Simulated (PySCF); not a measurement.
## Electronic structure of C5H14OSi2 in real space

```
atom    x (Å)    y (Å)    z (Å)
   C  -2.6101   1.0694   0.9521
   C  -1.8224   0.5067  -0.2072
   O  -0.8261  -0.3623   0.2810
  Si   0.1091  -1.3531  -0.6906
   C   0.9269  -2.5929   0.4351
   C   1.3517  -0.2820  -1.6028
   C   1.8963   0.8391  -1.0922
  Si   1.6356   1.5715   0.6270
   H  -3.0771   0.2575   1.5290
   H  -3.4009   1.7464   0.5948
   H  -1.9490   1.6321   1.6277
   H  -2.4957  -0.0339  -0.9005
   H  -1.3607   1.3279  -0.7888
   H  -0.7698  -2.0280  -1.7014
   H   0.1704  -3.1659   0.9926
   H   1.5456  -3.2985  -0.1401
   H   1.5736  -2.0754   1.1595
   H   1.6444  -0.5719  -2.6232
   H   2.5967   1.4021  -1.7276
   H   1.5658   0.5311   1.6929
   H   0.4195   2.4395   0.6847
   H   2.8184   2.4451   0.9067
```

Geometry: PBE0-D3(BJ)/def2-SVP.

The calculation used PBE0/pcSseg-1, SCF density, gas phase, non-relativistic (PySCF 2.14.0).

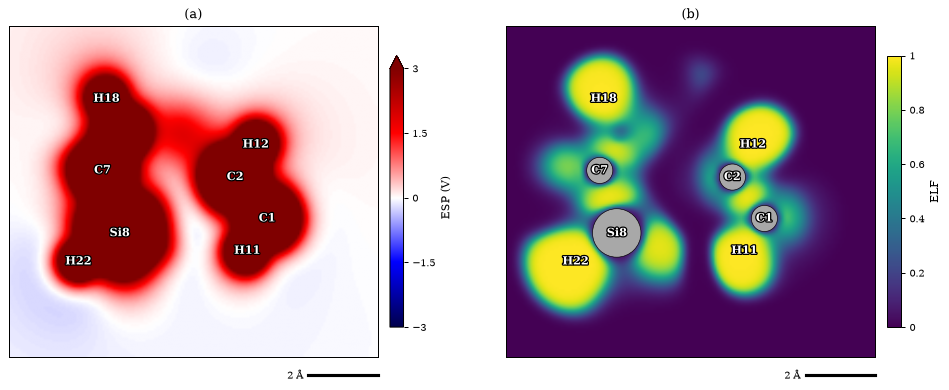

Figure 1. (a) molecular electrostatic potential; (b) electron localisation function on the plane of atoms C2, C1 and H11. Grey discs cover the atomic cores in the ELF map.

> What does the map show?

- Atoms in the plane: C, Si and H.
- C–Si (1.89 Å): the ELF peaks at about 0.95 between the atoms, as expected for localised, covalent bonding.
- C–H (1.10 Å): the ELF climbs to about 1 towards the hydrogen, as it does in any bond to H; a covalent bond by its length.
- C–C (1.51 Å): the ELF peaks at about 0.95 between the atoms (a shared electron pair).
- Si–H (1.50 Å): the ELF climbs to about 1 towards the hydrogen.
- The potential has no marked negative region in this plane.

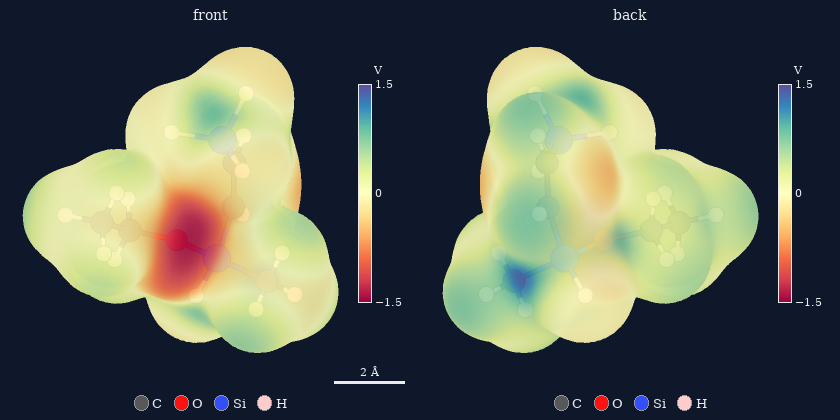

Figure 2. The electrostatic potential painted on the density surface at 0.002 e/bohr³, seen from the front and from behind; red is negative and blue positive.

> Where is the surface potential most negative and most positive?

The most negative region (about −1.4 V, or −32 kcal/mol for a unit charge) lies over O3, the most positive (about +1.1 V, or +25 kcal/mol for a unit charge) over Si4. O3 is a likely acceptor of a hydrogen bond.

Run time: the PBE0/pcSseg-1 NMR shielding run behind this (22 atoms in its input) took 88 s of wall time on one thread of Arm Neoverse N1, with a peak memory of 1 GiB. The host was shared, so the time is rough.
